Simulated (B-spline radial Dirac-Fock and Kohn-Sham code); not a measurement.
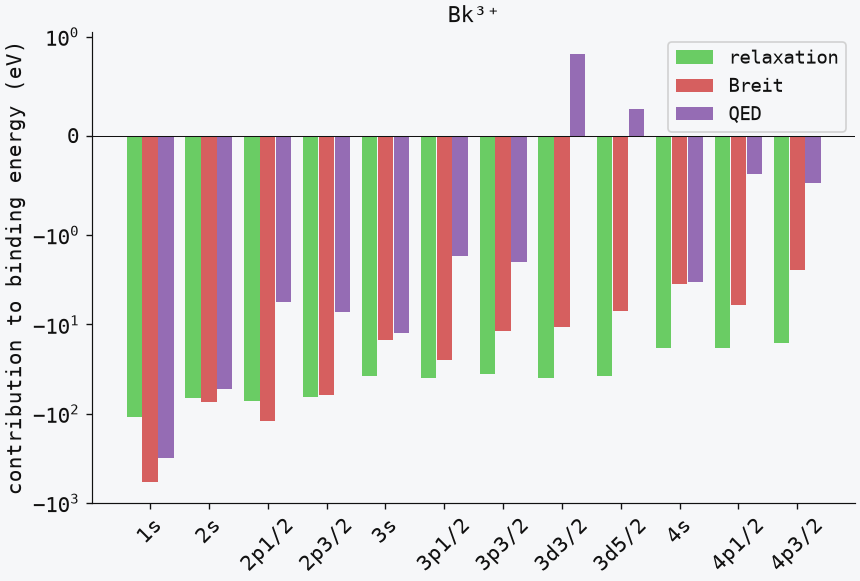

Figure. Bars give the relaxation, Breit and QED contributions (eV) to the binding energies of the deepest subshells, counted from the Koopmans value, on an axis that is logarithmic beyond ±1 eV. System: the ion Bk³⁺ in the configuration [Rn] 5f7 6d1, which is not the ground configuration. The calculation used Dirac–Fock ΔSCF (average of configuration, Fermi nucleus, Breit and QED terms, no correlation) (a B-spline radial code). Open shells are averaged over j.

Summarise the result.

For 1s (bound by 131.59 keV) relaxation contributes −110 eV, the Breit interaction −578 eV and QED −310 eV, so Breit is the largest correction there. For 4p3/2 the three are −16.3 eV, −2.4 eV and −0.48 eV. Relaxation is largest in size for 1s.
